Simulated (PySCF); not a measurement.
# C₂H₉NO₂Si: a changed input and its effect

System: C₂H₉NO₂Si.
Method of run 1: GIAO PBE0/pcSseg-1 NMR shielding, non-relativistic, IEF-PCM water (PySCF 2.14.0).

The geometry comes from this level: PBE0-D3(BJ)/def2-SVP. Text and figures count atoms from 1; the logs count them from 0 in places.

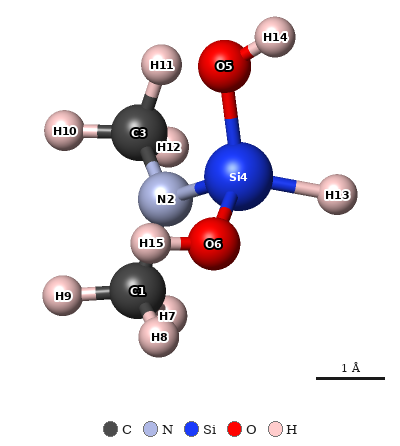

Figure 1. The structure as given in the input (ball-and-stick view, seen at a tilt; atoms are numbered from 1 in the order of the input). Bond lengths as drawn: C–H 1.10 to 1.11 Å, C–N 1.44 Å, H–O 0.96 Å, H–Si 1.49 Å, N–Si 1.72 Å and O–Si 1.66 Å.

## Input, run 1
```
{"job": {"kind": "nmr", "xc": "PBE0", "basis": "pcSseg-1", "solvent": "water", "pop": false}, "charge": 0, "multiplicity": 1}
C     -1.596830    -0.589458    -0.051595
N     -0.372646     0.165965     0.030193
C     -0.546125     1.562015     0.341715
Si     1.126463    -0.513567    -0.463439
O      2.275261     0.449859     0.256791
O      1.177881    -2.107033     0.000977
H     -2.277104    -0.209367    -0.839687
H     -1.382458    -1.645400    -0.272354
H     -2.155690    -0.554545     0.903709
H     -1.055671     1.691317     1.315758
H      0.430739     2.059155     0.409160
H     -1.156373     2.089504    -0.418391
H      1.414182    -0.592944    -1.922438
H      3.136280     0.447391    -0.170683
H      0.970980    -2.261972     0.928509
```

The first line tells a small driver script what to run in PySCF; the rest is the geometry in Å.

Launched with:
```bash
OMP_NUM_THREADS=1 python <driver script> task.json out
```

Hardware: 1 CPU thread, shared host.

## Output (run 1)
```
coarse grid: 12616 points
cycle   1  E = -575.7457940247  dE =  5.921e-01  |g| = 9.504e-01  |ddm| = 3.340e+00
cycle   2  E = -575.5827018362  dE =  1.631e-01  |g| = 1.346e+00  |ddm| = 1.499e+00
cycle   3  E = -575.9048278058  dE = -3.221e-01  |g| = 6.757e-02  |ddm| = 9.505e-01
cycle   4  E = -575.9054738865  dE = -6.461e-04  |g| = 3.775e-02  |ddm| = 7.731e-02
cycle   5  E = -575.9057871904  dE = -3.133e-04  |g| = 9.189e-03  |ddm| = 3.861e-02
cycle   6  E = -575.9058027451  dE = -1.555e-05  |g| = 2.857e-03  |ddm| = 8.065e-03
cycle   7  E = -575.9058043629  dE = -1.618e-06  |g| = 3.616e-04  |ddm| = 1.804e-03
final grid: 116104 points
cycle   8  E = -575.9568912716  dE = -2.125e-05  |g| = 9.082e-03  |ddm| = 1.869e-02
cycle   9  E = -575.9568763781  dE =  1.489e-05  |g| = 1.263e-02  |ddm| = 1.536e-02
cycle  10  E = -575.9569082747  dE = -3.190e-05  |g| = 1.091e-03  |ddm| = 9.071e-03
cycle  11  E = -575.9569085072  dE = -2.325e-07  |g| = 1.414e-04  |ddm| = 6.853e-04
cycle  12  E = -575.9569085109  dE = -3.704e-09  |g| = 5.328e-05  |ddm| = 1.301e-04
cycle  13  E = -575.9569085114  dE = -4.982e-10  |g| = 1.934e-05  |ddm| = 6.282e-05
converged SCF energy = -575.9569085114

GIAO shielding tensors (ppm)
atom      isotropic    diamagn.    paramagn.     s11        s22        s33       span
  0 C      148.320     244.709     -96.389    123.452    136.540    184.968     61.516
  1 N      233.993     329.542     -95.549    209.374    218.275    274.330     64.956
  2 C      148.083     244.318     -96.235    124.182    134.527    185.540     61.358
  3 Si     393.473     881.357    -487.884    366.284    390.705    423.430     57.145
  4 O      276.174     391.053    -114.879    247.224    270.044    311.255     64.031
  5 O      274.796     392.305    -117.509    245.566    257.000    321.821     76.255
  6 H       28.964      29.099      -0.135     24.362     26.336     36.193     11.831
  7 H       28.225      30.379      -2.154     22.719     28.292     33.665     10.946
  8 H       28.915      29.523      -0.609     24.463     26.361     35.921     11.458
  9 H       28.963      29.394      -0.431     24.512     26.476     35.901     11.389
 10 H       28.012      30.084      -2.073     22.227     28.664     33.145     10.918
 11 H       28.994      29.047      -0.053     24.437     26.321     36.224     11.787
 12 H       26.744      30.446      -3.702     23.719     23.901     32.612      8.892
 13 H       28.717      29.571      -0.854     21.304     22.412     42.436     21.132
 14 H       29.110      32.407      -3.298     21.775     24.106     41.447     19.672
```

The input of run 2 differs as follows (lines with − go, lines with + come):
```diff
-"solvent": "water"
-"pop": false
+"solvent": "cyclohexane"
+"pop": true
```

Predict how the results change.

The total energy of run 2 is 4.4 kcal/mol higher: the change of the electrostatic solvation energy at this fixed geometry, without cavity or dispersion terms. The LUMO goes from 1.44 to 1.30 eV. The dipole moment goes from 0.86 to 0.77 D. Of all shieldings, the largest change is that of O5, by −2.5 ppm. The number of SCF iterations is the same.

## Output (run 2)
```
coarse grid: 12616 points
cycle   1  E = -575.7344704496  dE =  6.032e-01  |g| = 9.591e-01  |ddm| = 3.340e+00
cycle   2  E = -575.5602064251  dE =  1.743e-01  |g| = 1.373e+00  |ddm| = 1.549e+00
cycle   3  E = -575.8976685473  dE = -3.375e-01  |g| = 7.134e-02  |ddm| = 9.958e-01
cycle   4  E = -575.8984137914  dE = -7.452e-04  |g| = 3.947e-02  |ddm| = 8.317e-02
cycle   5  E = -575.8987551406  dE = -3.413e-04  |g| = 1.006e-02  |ddm| = 4.113e-02
cycle   6  E = -575.8987741067  dE = -1.897e-05  |g| = 2.982e-03  |ddm| = 9.017e-03
cycle   7  E = -575.8987758508  dE = -1.744e-06  |g| = 4.016e-04  |ddm| = 1.802e-03
final grid: 116104 points
cycle   8  E = -575.9499131431  dE = -2.090e-05  |g| = 9.162e-03  |ddm| = 1.874e-02
cycle   9  E = -575.9498969419  dE =  1.620e-05  |g| = 1.290e-02  |ddm| = 1.580e-02
cycle  10  E = -575.9499304779  dE = -3.354e-05  |g| = 1.127e-03  |ddm| = 9.447e-03
cycle  11  E = -575.9499307252  dE = -2.473e-07  |g| = 1.474e-04  |ddm| = 7.108e-04
cycle  12  E = -575.9499307291  dE = -3.928e-09  |g| = 5.676e-05  |ddm| = 1.341e-04
cycle  13  E = -575.9499307297  dE = -5.682e-10  |g| = 2.028e-05  |ddm| = 6.472e-05
converged SCF energy = -575.9499307297

GIAO shielding tensors (ppm)
atom      isotropic    diamagn.    paramagn.     s11        s22        s33       span
  0 C      148.008     244.666     -96.657    123.016    136.230    184.778     61.762
  1 N      233.616     329.446     -95.830    209.507    217.699    273.642     64.135
  2 C      147.799     244.164     -96.365    123.784    134.516    185.097     61.314
  3 Si     393.304     881.312    -488.008    366.243    390.457    423.211     56.967
  4 O      273.652     390.212    -116.559    246.905    266.599    307.453     60.548
  5 O      272.439     391.489    -119.050    244.073    254.386    318.858     74.785
  6 H       28.994      29.132      -0.138     24.391     26.389     36.200     11.808
  7 H       28.227      30.394      -2.167     22.749     28.299     33.634     10.885
  8 H       28.996      29.619      -0.622     24.548     26.473     35.968     11.419
  9 H       29.027      29.437      -0.410     24.571     26.574     35.938     11.366
 10 H       27.924      29.957      -2.033     22.142     28.587     33.043     10.901
 11 H       29.076      29.114      -0.038     24.523     26.434     36.272     11.749
 12 H       26.710      30.354      -3.644     23.702     23.850     32.578      8.876
 13 H       29.303      29.938      -0.634     22.086     23.163     42.661     20.574
 14 H       29.664      32.678      -3.014     22.517     24.794     41.682     19.165
```

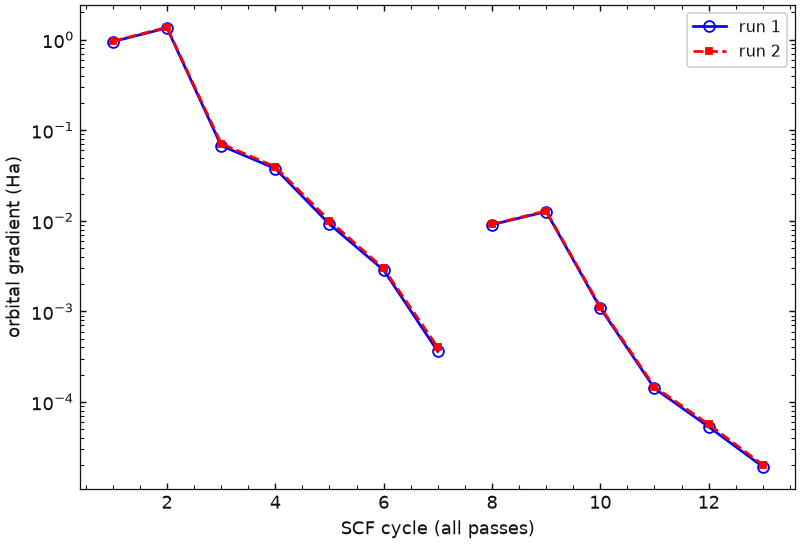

Figure 2. Convergence of the two runs: orbital gradient against the SCF cycle. A break in a curve parts two SCF passes (coarse and final grid). Run 1 takes 13 cycles in all, and run 2 takes 13.

## The two runs side by side

```tsv
quantity	run 1	run 2
outcome	converged	converged
total energy (hartree)	−575.956909	−575.949931
HOMO (eV)	−6.35	−6.37
LUMO (eV)	1.44	1.30
dipole moment (D)	0.86	0.77
shielding of C1 (ppm)	148.3	148.0
shielding of N2 (ppm)	234.0	233.6
shielding of C3 (ppm)	148.1	147.8
shielding of O5 (ppm)	276.2	273.7
shielding of O6 (ppm)	274.8	272.4
shielding of H14 (ppm)	28.7	29.3
shielding of H15 (ppm)	29.1	29.7
SCF iterations	13	13
basis functions	154	154
wall time (shared host)	28 s	34 s
```

Hardware for the timed runs behind this: one thread of AMD EPYC. The machines were shared with other jobs.
